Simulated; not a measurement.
# 1T-PbF2 monolayer in a perpendicular field

Wanted: the out-of-plane response of the 1T-PbF2 monolayer. A positive field points along +c.

Main program and level: unnamed code; plane-wave DFT, PBE-D3(BJ), built-in PAW (set soft_1); PAW set soft_1.

**1. Set-up**

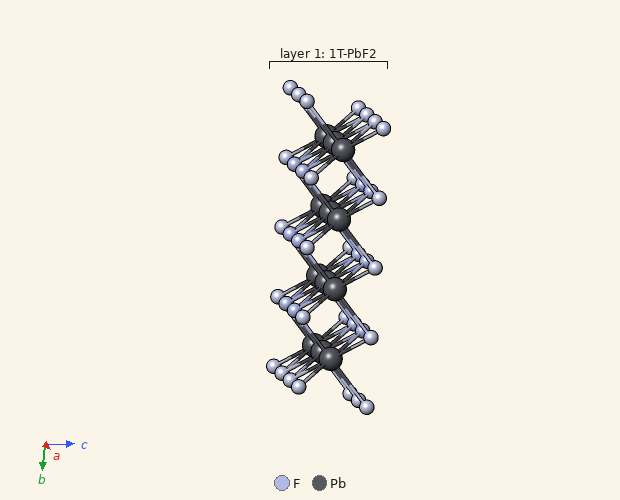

Start, viewed from the side, with the c axis across the page; fluorine light blue, lead dark grey. 2×3×1 cells are drawn. Some periodic images of atoms are drawn too.

The cell holds 3 atoms: 2 F and 1 Pb. Cell: a = 2.749 Å, b = 2.749 Å, c = 35.757 Å, α = 90.0°, β = 90.0°, γ = 120.0°. Vacuum lies along c.

**2. Relaxation**

The starting cell is a guess, so the in-plane lattice and the atoms are relaxed first, with the slab cut off from its images along the normal.

Input file input.yaml:

```yaml
crystal:
  lattice:
    - [2.749142, 0.0, 0.0]
    - [-1.374571, 2.3808268106, 0.0]
    - [0.0, 0.0, 35.7573446258]
  atoms:
    - { symbol: F, position: [0.6666666667, 0.3333333333, 0.4670369172] }
    - { symbol: Pb, position: [0.0, 0.0, 0.5] }
    - { symbol: F, position: [0.3333333333, 0.6666666667, 0.5329630828] }
  periodic: [true, true, false]
kpoints:
  mp_grid: { grid: [12, 12, 1] }
hamiltonian:
  xc: pbe
  dispersion: d3bj
  pseudopotentials: { kind: paw, paw: { folder: soft_1 } }
scf:
  occupations: { method: fermi_dirac, width: 0.05 }
  convergence: { dr2_threshold: 1.0e-09 }
relax:
  f_tol: 0.004
  max_steps: 90
  cell: {}
output:
  write_potential: true
  write_density: true
  volumetric_format: npy
```

The run is started by

```console
> dft run input.yaml --threads 2 --pin off --max-ram 3072MiB --backend cpu --events-out ev --progress --plain --runs-dir out
```

Numbers of over 12 decimals in the logs are rounded to 6 here.

Output:

```text
Warning: relax.cell: scf.convergence.dr2_threshold = 1e-9 eV is looser than the 1.96458551529e-10 eV advised for a relaxation that steers and ends on the stress (1e-10 eV for each atom of the cell: 3, times the square of relax.cell.stress_2d_tol = 0.05 N/m over 12.4 Å (the atoms' height at the walk's start and 5 Å past either face), 4.046e-2 GPa, over a crystal's default 0.05). What an SCF threshold leaves in a stress goes as its square root, and in the free energy as the threshold itself, and one threshold admits the most on a small cell: [figures from the program's tests cut] Set scf.convergence.dr2_threshold to 1.96458551529e-10 eV or tighter. [rest of the remark cut]
Engine: dft, aarch64-unknown-linux-gnu
Pseudopotentials: kind: paw
Pseudopotential: F, paw, valence charge 7, recommended cutoff 420 eV (normal), soft_1/F.paw
Pseudopotential: Pb, paw, valence charge 14, recommended cutoff 420 eV (normal), soft_1/Pb.paw
Functional definition: PBE
  parameter kappa = 0.804
  parameter beta = 0.066725
  exchange = pbe_x(kappa = kappa, mu = beta*pi^2/3)
  correlation = pbe_c(beta = beta)
Crystal: 3 atoms, lattice volume = 234.040 Å³
Basis set: ecut = 420 eV, 4577 PW (Γ), exchange–correlation on 40×40×480 points (8 copies of the dense FFT grid, shifted against one another)
Bands: 18, of which v1, the nominal top of the filled ones, is band 14 counted from 1 (13 counted from 0)
Symmetry: 12 space group operations
Space group: P-3m1 (ITA 164), of the structure as read, at distance tolerance 6.2e-5 Å
k-points: 19 of 144
Non-local potential: F, projectors of the file, l = 0: 2, l = 1: 2, l = 2: 1
Non-local potential: Pb, projectors of the file, l = 0: 2, l = 1: 2, l = 2: 2, l = 3: 1
PAW form: soft (Blöchl's): semilocal exchange-correlation on the pseudo side does not see the compensation charge
PAW one-centre angular grid: F, 110 points (default); XC on 64 Gauss nodes
PAW one-centre angular grid: Pb, 590 points (default); XC on 64 Gauss nodes
Initial density: superposition of atomic densities (neutral atoms: chi_scale 0, normalization atom)
Initial wavefunctions: pseudopotential atomic-orbital guess
Functional: x = pbe(κ = 0.804, μ = 0.219515), c = pbe(β = 0.066725)
SCF iter   1: F=—  HF=-13516.998617 eV  |F-HF|=—  |Δ(HF+E_count)|=         —  Δρ=5.93e-2  dr2=5.57e0  ethr=3.10e-3  ⟨swp⟩=19.3  Hψ=4481  notcnv=0
preconditioner: auto → LDOS  [insulator: Δε(μ)=0.302 eV  Ē_g=21.571 eV  σ=0.050 eV  W_gap=0.91  n_scr=20 (ndim 8)  ℏωp=12.8 eV  f_vac=0.840  D(μ)=0.06/eV (n_scr^D=2)  ε∞_Penn≈1.4  β→1.0]
SCF iter   2: F=—  HF=-13517.485024 eV  |F-HF|=—  |Δ(HF+E_count)|=   4.86e-1  Δρ=8.06e-2  dr2=1.12e1  ethr=3.10e-3  ⟨swp⟩=14.5  Hψ=6148  notcnv=0  defer=6
automatic band count: the SCF goes on with 22 bands, as 18 were too few: the levels above may hold too much charge
SCF iter   3: F=—  HF=-13515.105037 eV  |F-HF|=—  |Δ(HF+E_count)|=    2.38e0  Δρ=1.25e-2  dr2=1.37e-1  ethr=3.10e-3  ⟨swp⟩=5.7  Hψ=1592  notcnv=0  defer=39
SCF iter   4: F=—  HF=-13515.072110 eV  |F-HF|=—  |Δ(HF+E_count)|=   3.29e-2  Δρ=1.10e-3  dr2=9.85e-3  ethr=4.91e-4  ⟨swp⟩=6.1  Hψ=1757  notcnv=0  defer=40
SCF iter   5: F=—  HF=-13515.072778 eV  |F-HF|=—  |Δ(HF+E_count)|=   6.68e-4  Δρ=5.47e-4  dr2=8.08e-3  ethr=3.52e-5  ⟨swp⟩=4.4  Hψ=1090  notcnv=0  defer=41
SCF iter   6: F=—  HF=-13515.070998 eV  |F-HF|=—  |Δ(HF+E_count)|=   1.78e-3  Δρ=4.67e-4  dr2=5.92e-3  ethr=2.89e-5  ⟨swp⟩=3.3  Hψ=486  notcnv=0  defer=42
SCF iter   7: F=—  HF=-13515.069287 eV  |F-HF|=—  |Δ(HF+E_count)|=   1.71e-3  Δρ=3.84e-4  dr2=3.80e-3  ethr=2.11e-5  ⟨swp⟩=3.8  Hψ=571  notcnv=0  defer=43
SCF iter   8: F=—  HF=-13515.066506 eV  |F-HF|=—  |Δ(HF+E_count)|=   2.78e-3  Δρ=1.15e-4  dr2=4.00e-5  ethr=1.36e-5  ⟨swp⟩=6.7  Hψ=1109  notcnv=0  defer=47
SCF iter   9: F=—  HF=-13515.066583 eV  |F-HF|=—  |Δ(HF+E_count)|=   7.61e-5  Δρ=1.20e-4  dr2=1.75e-4  ethr=1.43e-7  ⟨swp⟩=5.2  Hψ=1389  notcnv=0  defer=42
SCF iter  10: F=—  HF=-13515.066619 eV  |F-HF|=—  |Δ(HF+E_count)|=   3.66e-5  Δρ=9.63e-6  dr2=1.53e-6  ethr=1.43e-7  ⟨swp⟩=5.6  Hψ=1162  notcnv=0  defer=39
SCF iter  11: F=—  HF=-13515.066659 eV  |F-HF|=—  |Δ(HF+E_count)|=   3.98e-5  Δρ=4.08e-6  dr2=2.57e-8  ethr=5.46e-9  ⟨swp⟩=3.6  Hψ=1017  notcnv=0  defer=38
SCF iter  12: F=-13515.066659 eV  HF=-13515.066659 eV  |F-HF|=8.92e-9  |Δ(HF+E_count)|=   4.44e-8  Δρ=5.87e-7  dr2=3.39e-10  ethr=3.57e-12  ⟨swp⟩=13.9  Hψ=4188  notcnv=0
SCF 1 converged in 12 iterations: F = -13515.066659 eV  dr2 = 3.39e-10
  greatest PAW one-centre occupation: 0.994 electrons in one spin orbital (limit 2), on the Pb atom at site 1 (counted from 0), in its partial waves of l = 2
relax step   1: F+E_penalty+E_count = -13515.06665894 eV  Δ(F+E_penalty+E_count) = +0.000e0 eV  max|allowed force component| = 1.521e1 eV/Å  Δτ_max = 0.0000 Å  P = +103.029 N/m  Ω = 234.040 Å³  fix = [c, alpha, beta]  reactions: c +0.000 N/m  (12 SCF iters, accepted)
Crystal: 3 atoms, lattice volume = 242.766 Å³
Basis set: ecut = 420 eV, 4799 PW (Γ), exchange–correlation on 40×40×480 points (8 copies of the dense FFT grid, shifted against one another)
Bands: 22, of which v1, the nominal top of the filled ones, is band 14 counted from 1 (13 counted from 0)
Initial density: handed on by an earlier stage of this run
Initial wavefunctions: those handed on with the density
iter 1 solved again at ethr=2.15e-3 eV; its pass at ethr=3.10e-3 eV (dr2=6.02e-1 eV) is discarded
SCF iter   1: F=—  HF=-13520.879137 eV  |F-HF|=—  |Δ(HF+E_count)|=         —  Δρ=1.48e-2  dr2=6.03e-1  ethr=2.15e-3  ⟨swp⟩=1.6  Hψ=4165  notcnv=0
preconditioner: auto → Resta (q_TF=auto, 1.904 Å⁻¹)  ε∞=1.4  [insulator: Δε(μ)=0.423 eV  Ē_g=20.315 eV  σ=0.050 eV  W_gap=0.97  n_scr=20 (ndim 8)  ℏωp=12.6 eV  f_vac=0.842  D(μ)=0.02/eV (n_scr^D=0)  ε∞_Penn≈1.4  vacuum switching on, ρ_ref=3.0e-2 e/Å³]
SCF iter   2: F=—  HF=-13520.642289 eV  |F-HF|=—  |Δ(HF+E_count)|=   2.37e-1  Δρ=5.47e-3  dr2=3.87e-2  ethr=2.15e-3  ⟨swp⟩=4.9  Hψ=1283  notcnv=0  defer=17
preconditioner: auto → LDOS  [insulator: Δε(μ)=0.268 eV  Ē_g=21.057 eV  σ=0.050 eV  W_gap=0.87  n_scr=20 (ndim 8)  ℏωp=12.6 eV  f_vac=0.842  D(μ)=0.08/eV (n_scr^D=2)  ε∞_Penn≈1.4  β→1.0]
SCF iter   3: F=—  HF=-13520.637996 eV  |F-HF|=—  |Δ(HF+E_count)|=   4.29e-3  Δρ=2.57e-3  dr2=7.96e-3  ethr=1.38e-4  ⟨swp⟩=4.8  Hψ=1332  notcnv=0  defer=38
SCF iter   4: F=—  HF=-13520.635394 eV  |F-HF|=—  |Δ(HF+E_count)|=   2.60e-3  Δρ=5.49e-4  dr2=3.60e-4  ethr=2.84e-5  ⟨swp⟩=3.9  Hψ=1023  notcnv=0  defer=36
[...]
relax step  16: F+E_penalty+E_count = -13526.68025012 eV  Δ(F+E_penalty+E_count) = +7.790e-5 eV  max|allowed force component| = 2.272e-4 eV/Å  Δτ_max = 0.0033 Å  P = +0.002 N/m  Ω = 442.122 Å³  energy of the carried Pulay correction = -4.944e-2 eV  fix = [c, alpha, beta]  reactions: c +0.000 N/m  (6 SCF iters, accepted)
relax step  17: F+E_penalty+E_count = -13526.85708477 eV  Δ(F+E_penalty+E_count) = -1.768e-1 eV  max|allowed force component| = 7.327e-3 eV/Å  Δτ_max = 0.0000 Å  P = +2.312 N/m  Ω = 442.122 Å³  fix = [c, alpha, beta]  reactions: c +0.000 N/m  stress off target by 2.31e0 N/m on what of the cell is left free  SCF on the basis re-selected at this cell (its energy is not comparable with the rows above)  (7 SCF iters)
relax step  18: F+E_penalty+E_count = -13526.91725227 eV  Δ(F+E_penalty+E_count) = -6.017e-2 eV  max|allowed force component| = 3.609e-3 eV/Å  Δτ_max = 0.0711 Å  P = +1.073 N/m  Ω = 464.719 Å³  energy of the carried Pulay correction = -5.646e-3 eV  fix = [c, alpha, beta]  reactions: c +0.000 N/m  (8 SCF iters, accepted)
relax step  19: F+E_penalty+E_count = -13526.92780703 eV  Δ(F+E_penalty+E_count) = -1.055e-2 eV  max|allowed force component| = 2.183e-3 eV/Å  Δτ_max = 0.0645 Å  P = -0.037 N/m  Ω = 485.722 Å³  energy of the carried Pulay correction = -1.375e-2 eV  fix = [c, alpha, beta]  reactions: c -0.000 N/m  (8 SCF iters, accepted)
relax step  20: F+E_penalty+E_count = -13526.94544099 eV  Δ(F+E_penalty+E_count) = -1.763e-2 eV  max|allowed force component| = 3.594e-3 eV/Å  Δτ_max = 0.0000 Å  P = +0.101 N/m  Ω = 485.722 Å³  fix = [c, alpha, beta]  reactions: c +0.000 N/m  stress off target by 1.01e-1 N/m on what of the cell is left free  SCF on the basis re-selected at this cell (its energy is not comparable with the rows above)  (6 SCF iters)
relax step  21: F+E_penalty+E_count = -13526.94527370 eV  Δ(F+E_penalty+E_count) = +1.673e-4 eV  max|allowed force component| = 1.046e-3 eV/Å  Δτ_max = 0.0046 Å  P = +0.009 N/m  Ω = 487.462 Å³  energy of the carried Pulay correction = -3.135e-4 eV  fix = [c, alpha, beta]  reactions: c +0.000 N/m  (6 SCF iters, accepted)
iter 1 solved again at ethr=1.74e-8 eV; its pass at ethr=3.10e-3 eV (dr2=4.88e-6 eV) is discarded
SCF iter   1: F=—  HF=-13526.945524 eV  |F-HF|=—  |Δ(HF+E_count)|=         —  Δρ=9.02e-6  dr2=5.48e-8  ethr=1.74e-8  ⟨swp⟩=6.3  Hψ=5007  notcnv=0
preconditioner: auto → Resta (q_TF=auto, 1.695 Å⁻¹)  ε∞=1.3  [insulator: Δε(μ)=3.461 eV  Ē_g=17.289 eV  σ=0.050 eV  W_gap=1.00  n_scr=18 (ndim 8)  ℏωp=8.9 eV  f_vac=0.862  D(μ)=0.00/eV (n_scr^D=0)  ε∞_Penn≈1.3  vacuum switching on, ρ_ref=2.2e-2 e/Å³]
SCF iter   2: F=—  HF=-13526.945580 eV  |F-HF|=—  |Δ(HF+E_count)|=   5.61e-5  Δρ=3.97e-6  dr2=2.59e-8  ethr=1.96e-10  ⟨swp⟩=3.2  Hψ=815  notcnv=0
SCF iter   3: F=—  HF=-13526.945589 eV  |F-HF|=—  |Δ(HF+E_count)|=   8.37e-6  Δρ=2.38e-6  dr2=6.07e-9  ethr=9.25e-11  ⟨swp⟩=2.4  Hψ=615  notcnv=0
iter 4 met the thresholds in force, and the SCF goes on: an eigenvalue changes by 3.94 meV, over its tolerance of 1.02 meV (output.eigenvalues, Limitations)
SCF iter   4: F=-13526.945594 eV  HF=-13526.945593 eV  |F-HF|=2.23e-7  |Δ(HF+E_count)|=   4.75e-6  Δρ=2.20e-7  dr2=8.03e-11  ethr=3.57e-12  ⟨swp⟩=17.7  Hψ=3971  notcnv=0
iter 5 met the thresholds in force, and the SCF goes on: an eigenvalue changes by 1.18 meV, over its tolerance of 1.01 meV (output.eigenvalues, Limitations)
SCF iter   5: F=-13526.945594 eV  HF=-13526.945594 eV  |F-HF|=2.48e-9  |Δ(HF+E_count)|=   2.20e-7  Δρ=7.50e-8  dr2=1.22e-11  ethr=1.00e-12  ⟨swp⟩=11.1  Hψ=2844  notcnv=0
Mixer restart at iter 5: flushing history
SCF iter   6: F=-13526.945594 eV  HF=-13526.945594 eV  |F-HF|=2.18e-11  |Δ(HF+E_count)|=   2.46e-9  Δρ=1.36e-7  dr2=5.99e-11  ethr=1.00e-12  ⟨swp⟩=6.8  Hψ=2294  notcnv=0
SCF 22 converged in 6 iterations: F = -13526.945594 eV  dr2 = 5.99e-11
relax step  22: F+E_penalty+E_count = -13526.94559358 eV  Δ(F+E_penalty+E_count) = -3.199e-4 eV  max|allowed force component| = 1.085e-3 eV/Å  Δτ_max = 0.0000 Å  P = +0.011 N/m  Ω = 487.462 Å³  fix = [c, alpha, beta]  reactions: c +0.000 N/m  stress off target by 1.15e-2 N/m on what of the cell is left free  SCF on the basis re-selected at this cell (its energy is not comparable with the rows above)  (6 SCF iters)
basis re-selected at this cell: Δ(F+E_penalty+E_count) = -3.199e-4 eV, ΔP = +0.002 N/m vs the last step (what re-selecting the basis moved, of the pressure what is left beyond the Pulay correction that the steps carried, after the strain that the cell walked since its last selection, with what the two solves' SCF thresholds leave and, on support functions, any second-order correction that the steps lacked; it is no m [...]
WARN: The output density's exchange-correlation potential varies sharply where the density is thin. Do not read a vacuum level from v_tot or v_xc, or from such a field of the output density. On a cell that repeats whose density bears no net charge and no dipole along the vacuum's axis use v_es (v_loc + v_h of the components); under efield.dipole_correction with no amplitude use v_es + v_field, which holds any externa [...]
SCF converged after 6 iterations
an eigenvalue changed by more than its tolerance at an iteration that met the thresholds in force, so the SCF went on 2 times, its first undamped step at iteration 5: the last check found none over its tolerance
Free energy (F): -13526.945594 eV
Harris-Foulkes:  -13526.945594 eV  (|F-HF|=2.18e-11)
Internal energy: -13526.945594 eV  (E = F + TS)
E sigma→0 (E₀):  -13526.945594 eV
Fermi energy:    -5.225680 eV
--- Per-component energies (eV) ---
  E_band       = -463.574362
  E_kinetic    = 684.396582
  E_local      = -43704.287160  (includes V_loc(G=0)·N_el)
  E_nonlocal   = 478.949750
  E_hartree    = 21410.199479
  E_xc         = -361.128043
  E_vxc        = -336.534863  (∫ρ·V_xc dr)
  E_paw        = -10797.663587  (= ΣΔE_a)
  E_vpaw       = -406.498718  (= ΣTr[D̂ρ^β])
  E_aug_tail   = 0.001362  (compensation charges beyond the density's cutoff)
  E_ewald      = 18762.807710
  E_disp       = -0.221688  (pairwise vdW)
  E_smearing   = -0.000000  (= −TS)
  E_closure    = 0.000000  (closes the sum)
  Σ components = -13526.945594   (vs F -13526.945594, Δ=0.00e0)
--- Forces (eV/Å), atoms counted from 1 ---
  atom   1  F      0.00000000     0.00000000    -0.00108451
  atom   2  Pb     0.00000000    -0.00000000     0.00000000
  atom   3  F     -0.00000000    -0.00000000     0.00108451
  max |Σ_I F_I| component: 1.39e-17 eV/Å
--- 2D stress c σ (N/m, compression-positive) ---
        0.011486       0.000000      -0.000000
        0.000000       0.011486       0.000000
       -0.000000       0.000000       0.000000
  P = ½ c Tr σ = 0.0115 N/m
--- Band table (eV; the first three rows and the last of 19) ---
  k-point 0: bands = [... 10 lower, -9.1827, -9.1827, -8.8515, -8.3872, -3.5370, -0.4120 (-0.4121°), -0.0371 (-0.0521°), 0.2228, ... 4 higher]
  k-point 1: bands = [... 10 lower, -9.1651, -9.1183, -8.8202, -8.2982, -3.4346, -0.4298 (-0.4299°), 0.0501 (0.0354°), 0.2293, ... 4 higher]
  k-point 2: bands = [... 10 lower, -9.1332, -9.0353, -8.7764, -8.0600, -3.1570, -0.7273 (-0.7273°), 0.2151 (0.2123°), 0.3102 (0.2966°), ... 4 higher]
  k-point 18: bands = [... 10 lower, -9.5367, -8.7285, -8.7285, -6.9982, -1.4928, -0.8629, -0.8629, 2.9834 (2.9834°), ... 4 higher]
  ° read free of the cell's end (the report's vacuum.weakly_bound_levels)
--- Relaxed structure (18 steps of the walk, 18 accepted, 4 SCFs on fresh bases) ---
  F+E_penalty+E_count = -13526.94559358 eV   max|allowed force component| = 1.085e-3 eV/Å   (the final SCF, on the basis selected at the relaxed cell)
  cell:  # Å, volume = 487.4616 Å³
    - [3.967549, 0.0, 0]
    - [-1.983774, 3.435998, 0]
    - [0, 0, 35.7573446258]
  atoms:
    - { symbol: F, position: [0.666667, 0.333333, 0.471870] }
    - { symbol: Pb, position: [0, 0, 0.5] }
    - { symbol: F, position: [0.333333, 0.666667, 0.528130] }
```

Run time: 87 s. Hardware: 2 threads of Arm Neoverse V1, shared host; peak memory 0.68 GiB.

The steps of the relaxation:

```csv
step,energy less that of the first step (eV),largest force component (eV/Å),volume (Å³)
1,0.0000,15.2084,234.04
2,-5.5688,7.3375,242.77
3,-8.4333,2.8610,266.52
4,-9.5804,1.0899,291.41
5,-10.1161,0.2375,318.00
6,-10.2431,0.0450,344.46
7,-10.2461,0.0058,341.21
8,-10.2460,0.0039,341.51
9*,-10.8457,0.0145,341.51
10,-11.2271,0.0170,370.36
11,-11.4808,0.1058,399.70
12,-11.6055,0.0717,430.08
13,-11.6126,0.0024,443.83
14,-11.6135,0.0142,442.13
15,-11.6137,0.0122,441.87
16,-11.6136,0.0002,442.12
17*,-11.7904,0.0073,442.12
18,-11.8506,0.0036,464.72
19,-11.8611,0.0022,485.72
20*,-11.8788,0.0036,485.72
21,-11.8786,0.0010,487.46
22*,-11.8789,0.0011,487.46
```

Relaxation steps marked * repeat the geometry before them on a plane-wave basis chosen anew for their cell, so energy and pressure can jump there.

Forces are held to the 12 operations that the run works with; a distortion that breaks them can't arise in this run.

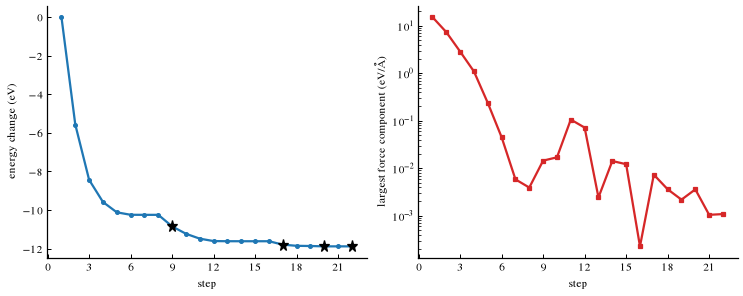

Energy and largest force along the relaxation. Stars mark steps on a basis chosen anew.

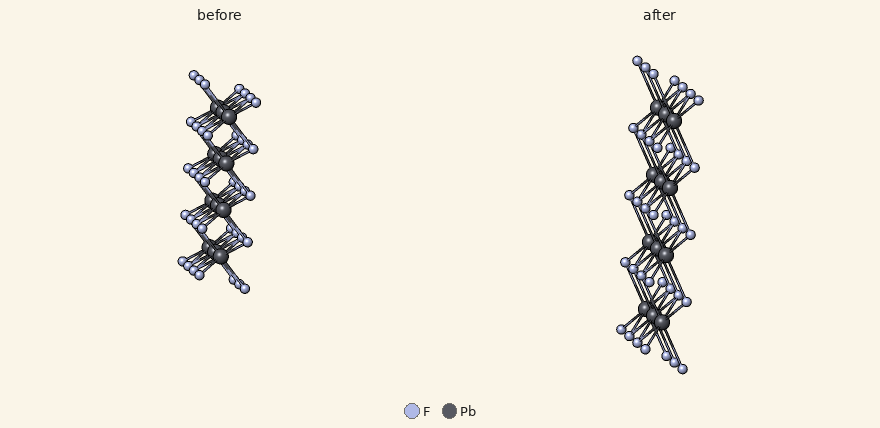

The structure before and after the relaxation, drawn at the same scale.

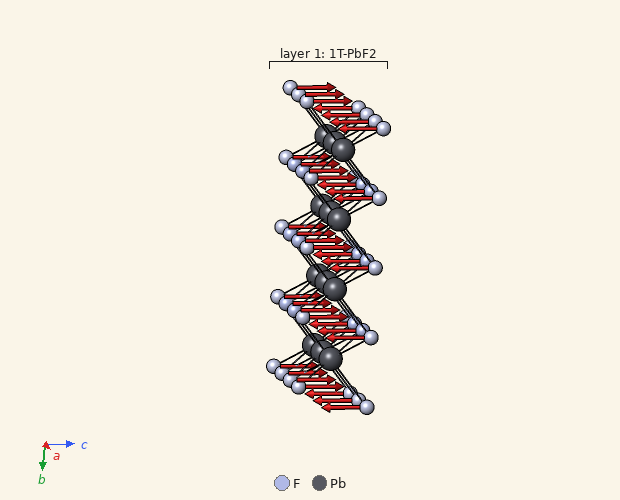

Displacements in the relaxation, exaggerated, measured against the changing cell; the longest in the cell stands for 0.17 Å. 2×3×1 cells are drawn. Some periodic images of atoms are drawn too.

```csv
cell as run,before,after,change
a (Å),2.749,3.968,+44.3 %
b (Å),2.749,3.968,+44.3 %
```

The atoms that moved most (Å, along periodic axes as changes of fractional coordinates times the final cell, across vacuum about the mean position):

```csv
atom,dx,dy,dz,length
F1,0.000,0.000,0.173,0.173
F3,0.000,0.000,-0.173,0.173
```

Final coordinates:

```cif
data_structure
_symmetry_space_group_name_H-M 'P 1'
_symmetry_Int_Tables_number 1
_cell_length_a 3.9675
_cell_length_b 3.9675
_cell_length_c 35.7573
_cell_angle_alpha 90.000
_cell_angle_beta 90.000
_cell_angle_gamma 120.000
_cell_volume 487.46
loop_
_atom_site_label
_atom_site_type_symbol
_atom_site_fract_x
_atom_site_fract_y
_atom_site_fract_z
_atom_site_occupancy
F1 F 0.66667 0.33333 0.47187 1
Pb2 Pb 0.00000 0.00000 0.50000 1
F3 F 0.33333 0.66667 0.52813 1
```

This step gave:

```yaml
gap_on_the_k_mesh: 3.461 eV
```

The lattice constant a goes from 2.749 to 3.968 Å.

(Part 1 of 2 ends here.)

[Logs are printed without paths, hosts, clocks, repeated set-up lines and the standing remarks that a program may print on its own settings, such as how far it seeks lower states.]

[Hosts, paths, dates, database ids (printed as entryN), source tags and the programs' standing remarks are cut or masked in the printed files.]

[Maps of the electrostatic potential energy from the program leave out the sawtooth potential of an applied field or a dipole correction, so their vacuum need not be flat; planar profiles and work functions include it.]
